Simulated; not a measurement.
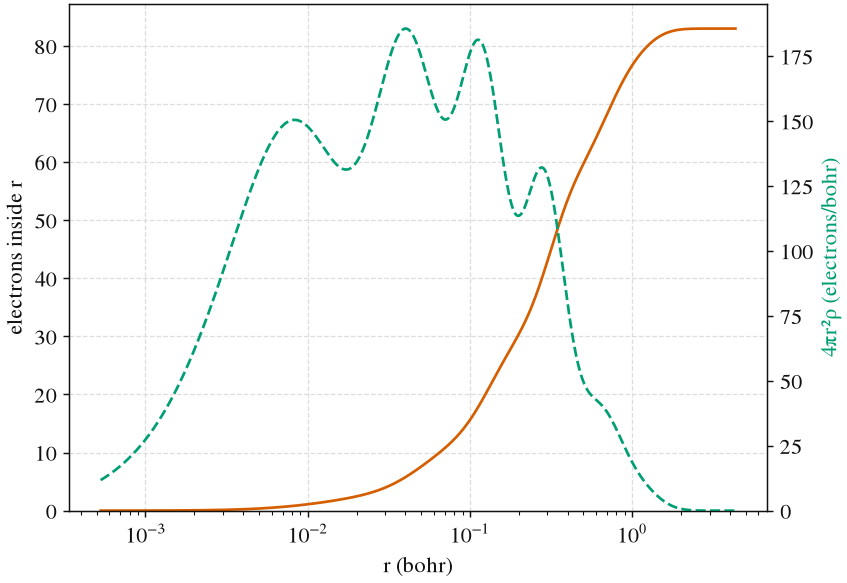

The americium ion Am¹²⁺ in the configuration [Xe] 4f14 5d10 5f1 6s2 6p2 (5f5/2: 1, 6p1/2: 2). All numbers are computed, not measured: Dirac Kohn-Sham, LB94 model potential, spin-unpolarised, spherical densities, finite nucleus (the in-house radial solver).

```
Z 95
configuration [Hg] 5f1 6p2
relativity Dirac
functional lda,pw
spin unpolarised
j_filling energy
nucleus finite rms 5.9048 fm
c 137.035999084
```

The plot shows the number of electrons inside radius r (solid) and the radial density 4πr²ρ (dashed).

What does the plot show?

The count levels off at 83 electrons. Half of them lie within 0.289 bohr, 90 % within 0.907 bohr and 99 % within 1.60 bohr. The radial density has minima at 0.0172, 0.0709 and 0.199 bohr, where the count stands at 2.1, 10.9 and 30.3; these part the shells that the density resolves.

The run behind this needed 0.13 s (wall time) on one thread (processor not recorded).
